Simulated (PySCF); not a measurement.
**TaNHF₃: geometry relaxation**

The run: geometry relaxation of TaNHF₃ (Ta(NH)F3). Method and program: PBE0-D3(BJ)/def2-SVP geometry optimisation, gas phase (PySCF 2.14.0).

It belongs to a series of runs on one base structure; here: ligand (all three): Cl to F.

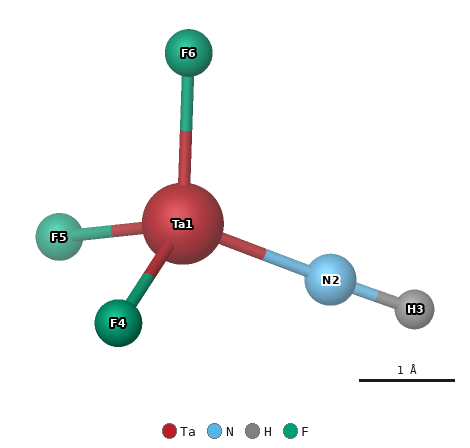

Figure 1. The structure as given in the input (ball-and-stick view, seen at an oblique angle; atoms are numbered from 1 in the order of the input). Sticks mark near contacts. Bond lengths as drawn: F–Ta 1.84 to 1.96 Å, H–N 0.99 Å and N–Ta 1.77 Å.

The input:
```
{"job": {"xc": "PBE0", "basis": "def2-SVP", "d3": "d3bj", "grid": 1, "maxiter": 30, "shake": 0.03, "kind": "geom"}, "charge": 0, "multiplicity": 1}
Ta     0.055120    -0.079690    -0.427970
N     -0.000410    -0.002370     1.339850
H     -0.025270     0.007810     2.329640
F      1.835920     0.003610    -1.122310
F     -0.904180     1.487870    -1.116910
F     -0.898050    -1.513260    -1.071580
```

The first line tells a small driver script what to run in PySCF; the rest is the geometry in Å.

Command:
```bash
OMP_NUM_THREADS=1 python <driver script> task.json out
```

What the program printed:
```
step   0  E = -411.49916929  max force = 0.066158
step   1  E = -411.50488232  max force = 0.035491
step   2  E = -411.50719431  max force = 0.007336
step   3  E = -411.50749168  max force = 0.004218
step   4  E = -411.50755749  max force = 0.002280
step   5  E = -411.50757940  max force = 0.000895
step   6  E = -411.50760861  max force = 0.000668
step   7  E = -411.50769079  max force = 0.001701
step   8  E = -411.50774431  max force = 0.001939
step   9  E = -411.50783029  max force = 0.001507
step  10  E = -411.50788550  max force = 0.001103
step  11  E = -411.50789147  max force = 0.000463
step  12  E = -411.50789150  max force = 0.000659
step  13  E = -411.50790247  max force = 0.000603
step  14  E = -411.50791076  max force = 0.000227
optimisation converged
```

Trajectory as extended XYZ (Å, eV, eV/Å), 15 frames, from step=0 to step=14:
```
6
Properties=species:S:1:pos:R:3:forces:R:3 step=0 energy=-11197.46274
Ta    0.0551   -0.0797   -0.4280    0.0427   3.4020  -0.5149
N    -0.0004   -0.0024    1.3398    0.1964  -0.3207  -1.8803
H    -0.0253    0.0078    2.3296   -0.0482   0.0382   1.1478
F     1.8359    0.0036   -1.1223   -0.6947  -0.2146   0.5666
F    -0.9042    1.4879   -1.1169    1.0826  -1.6906   0.8503
F    -0.8981   -1.5133   -1.0716   -0.5789  -1.2143  -0.1695
6
Properties=species:S:1:pos:R:3:forces:R:3 step=1 energy=-11197.61820
Ta    0.0353   -0.0153   -0.4588   -0.0311  -1.8250  -0.3566
N     0.0016    0.0127    1.2840    0.0542   0.0175   0.8274
H    -0.0146   -0.0008    2.2979   -0.0093   0.0509  -0.0811
F     1.8027    0.0028   -1.0580    0.6094  -0.0164  -0.0671
F    -0.8496    1.4537   -1.0908   -0.8485   1.5553  -0.4871
F    -0.9123   -1.5492   -1.0436    0.2253   0.2176   0.1645
6
Properties=species:S:1:pos:R:3:forces:R:3 step=2 energy=-11197.68111
Ta    0.0292   -0.0269   -0.4718   -0.3772   0.0619  -0.0405
N     0.0026    0.0063    1.2862    0.0413  -0.0383  -0.2024
H    -0.0107    0.0033    2.3011   -0.0076   0.0281  -0.1157
F     1.8236   -0.0162   -1.0440   -0.0358  -0.0439   0.0744
F    -0.8759    1.5073   -1.1031    0.1745  -0.2073   0.1537
F    -0.9056   -1.5698   -1.0377    0.2048   0.1995   0.1305
6
Properties=species:S:1:pos:R:3:forces:R:3 step=3 energy=-11197.68921
Ta    0.0206   -0.0275   -0.4780    0.0185   0.2169  -0.1467
N    -0.0007    0.0066    1.2724   -0.0025  -0.0259   0.1065
H    -0.0121    0.0104    2.2851   -0.0101   0.0183  -0.0187
F     1.8225   -0.0277   -1.0268   -0.0334  -0.0319   0.0243
F    -0.8714    1.5132   -1.0939    0.0547  -0.0458   0.0487
F    -0.8958   -1.5711   -1.0280   -0.0272  -0.1317  -0.0141
6
Properties=species:S:1:pos:R:3:forces:R:3 step=4 energy=-11197.69100
Ta    0.0181   -0.0248   -0.4843    0.0289  -0.0113   0.1172
N    -0.0053    0.0086    1.2684   -0.0132  -0.0094  -0.0740
H    -0.0191    0.0172    2.2805   -0.0078   0.0125   0.0066
F     1.8230   -0.0369   -1.0167    0.0012  -0.0125  -0.0130
F    -0.8635    1.5202   -1.0916   -0.0124   0.0564  -0.0219
F    -0.8901   -1.5803   -1.0255    0.0033  -0.0357  -0.0149
6
Properties=species:S:1:pos:R:3:forces:R:3 step=5 energy=-11197.69159
Ta    0.0187   -0.0248   -0.4841   -0.0250  -0.0460  -0.0246
N    -0.0114    0.0104    1.2661   -0.0138  -0.0005   0.0403
H    -0.0295    0.0240    2.2780   -0.0059   0.0077   0.0092
F     1.8248   -0.0445   -1.0098    0.0158  -0.0034  -0.0101
F    -0.8557    1.5252   -1.0940    0.0041   0.0175  -0.0158
F    -0.8837   -1.5864   -1.0255    0.0247   0.0248   0.0009
6
Properties=species:S:1:pos:R:3:forces:R:3 step=6 energy=-11197.69239
Ta    0.0204   -0.0262   -0.4835   -0.0145  -0.0271  -0.0338
N    -0.0235    0.0138    1.2665   -0.0119   0.0045   0.0343
H    -0.0491    0.0349    2.2783   -0.0049   0.0013   0.0045
F     1.8295   -0.0549   -0.9990    0.0047   0.0045   0.0057
F    -0.8415    1.5284   -1.1032    0.0132  -0.0157  -0.0122
F    -0.8726   -1.5920   -1.0284    0.0135   0.0325   0.0015
6
Properties=species:S:1:pos:R:3:forces:R:3 step=7 energy=-11197.69462
Ta    0.0297   -0.0321   -0.4804    0.0135   0.0195  -0.0499
N    -0.0737    0.0281    1.2675   -0.0036   0.0237   0.0107
H    -0.1293    0.0744    2.2776   -0.0028  -0.0174  -0.0090
F     1.8513   -0.0892   -0.9455    0.0018   0.0241   0.0447
F    -0.7835    1.5321   -1.1472    0.0157  -0.0875   0.0031
F    -0.8314   -1.6094   -1.0413   -0.0246   0.0376   0.0004
6
Properties=species:S:1:pos:R:3:forces:R:3 step=8 energy=-11197.69608
Ta    0.0386   -0.0365   -0.4783    0.0502   0.0341  -0.0475
N    -0.1087    0.0389    1.2665    0.0049   0.0319  -0.0093
H    -0.1852    0.0983    2.2747   -0.0035  -0.0243  -0.0143
F     1.8703   -0.1052   -0.9005   -0.0136   0.0299   0.0574
F    -0.7466    1.5267   -1.1811    0.0013  -0.0997   0.0148
F    -0.8054   -1.6182   -1.0507   -0.0393   0.0280  -0.0011
6
Properties=species:S:1:pos:R:3:forces:R:3 step=9 energy=-11197.69842
Ta    0.0587   -0.0444   -0.4748    0.0775   0.0542  -0.0020
N    -0.1641    0.0576    1.2616    0.0261   0.0269  -0.0471
H    -0.2760    0.1295    2.2657   -0.0116  -0.0228  -0.0182
F     1.9076   -0.1139   -0.8147   -0.0173   0.0225   0.0438
F    -0.6970    1.5023   -1.2396   -0.0306  -0.0607   0.0293
F    -0.7660   -1.6272   -1.0673   -0.0440  -0.0201  -0.0059
6
Properties=species:S:1:pos:R:3:forces:R:3 step=10 energy=-11197.69992
Ta    0.0681   -0.0454   -0.4755    0.0567   0.0291   0.0313
N    -0.1675    0.0597    1.2587    0.0244   0.0079  -0.0415
H    -0.2871    0.1221    2.2622   -0.0185  -0.0077  -0.0072
F     1.9222   -0.0928   -0.7937   -0.0200   0.0045   0.0157
F    -0.7090    1.4831   -1.2487   -0.0328   0.0079   0.0050
F    -0.7636   -1.6228   -1.0723   -0.0098  -0.0418  -0.0033
6
Properties=species:S:1:pos:R:3:forces:R:3 step=11 energy=-11197.70009
Ta    0.0778   -0.0460   -0.4764   -0.0225  -0.0001   0.0134
N    -0.1795    0.0646    1.2531    0.0189   0.0025   0.0005
H    -0.3155    0.1247    2.2546   -0.0182  -0.0008   0.0002
F     1.9358   -0.0800   -0.7654    0.0238   0.0002  -0.0098
F    -0.7112    1.4702   -1.2612   -0.0206   0.0160  -0.0045
F    -0.7442   -1.6296   -1.0739    0.0186  -0.0178   0.0002
6
Properties=species:S:1:pos:R:3:forces:R:3 step=12 energy=-11197.70009
Ta    0.0867   -0.0460   -0.4765   -0.0242  -0.0245  -0.0107
N    -0.1923    0.0695    1.2486    0.0105  -0.0026   0.0266
H    -0.3481    0.1284    2.2471   -0.0131   0.0040   0.0039
F     1.9497   -0.0638   -0.7410   -0.0006   0.0015  -0.0144
F    -0.7170    1.4563   -1.2735   -0.0065   0.0131  -0.0094
F    -0.7160   -1.6404   -1.0740    0.0339   0.0084   0.0041
6
Properties=species:S:1:pos:R:3:forces:R:3 step=13 energy=-11197.70038
Ta    0.0868   -0.0455   -0.4761   -0.0310  -0.0077  -0.0064
N    -0.1923    0.0696    1.2492    0.0091  -0.0027   0.0168
H    -0.3518    0.1288    2.2473   -0.0082   0.0026   0.0020
F     1.9491   -0.0609   -0.7433    0.0062   0.0049  -0.0094
F    -0.7204    1.4555   -1.2733    0.0002  -0.0017  -0.0050
F    -0.7082   -1.6436   -1.0731    0.0236   0.0047   0.0020
6
Properties=species:S:1:pos:R:3:forces:R:3 step=14 energy=-11197.70061
Ta    0.0854   -0.0452   -0.4753   -0.0104   0.0086   0.0013
N    -0.1921    0.0693    1.2509    0.0084  -0.0016  -0.0012
H    -0.3532    0.1298    2.2487   -0.0033   0.0000  -0.0020
F     1.9470   -0.0635   -0.7479   -0.0004   0.0092   0.0007
F    -0.7187    1.4579   -1.2725   -0.0023  -0.0117   0.0010
F    -0.7053   -1.6444   -1.0732    0.0082  -0.0045   0.0001
```

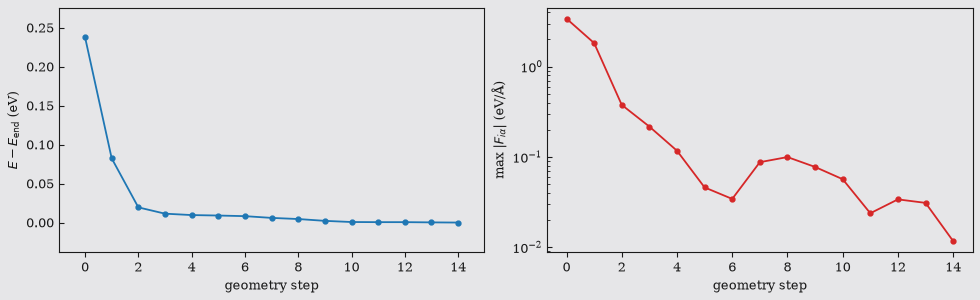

Figure 2. Progress of the relaxation, step by step (steps are counted from 0).

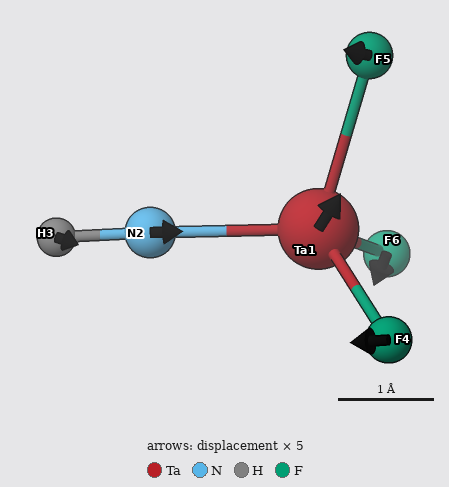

Figure 3. The starting structure with the displacements as black arrows, magnified 5 times (ball-and-stick view, seen at an oblique angle). The two geometries are laid on each other by the best rigid fit. The largest moves after the best rigid fit, 0.091 Å, are those of Ta1 and F4. Largest moves by element: Ta 0.091 Å, F 0.091 Å, N 0.070 Å, H 0.054 Å. Among the contacts that change: Ta1–F5 1.963 → 1.882 Å, Ta1–F6 1.838 → 1.882 Å, Ta1–F4 1.913 → 1.882 Å, N2–H3 0.990 → 1.013 Å. Among the angles that change: F5–Ta1–F6 104.3° → 111.4°, N2–Ta1–F4 112.9° → 107.5°, F4–Ta1–F5 107.0° → 111.7°. After 14 geometry steps the energy has fallen by 0.238 eV. The largest force component goes from 3.4 to 0.012 eV/Å. (Atoms are counted from 1 in the order of the input.)

Summary:

| quantity | value |
| --- | --- |
| outcome | converged |
| total energy | −411.507911 hartree |
| dipole moment | 0.82 D |
| point group | C3v |
| hardware | 1 CPU thread, shared host |
| wall time | 60 s |
| peak memory | 0.37 GiB |

Hardware used: one thread of Intel Xeon Platinum 8488C. The machine was shared with other jobs.
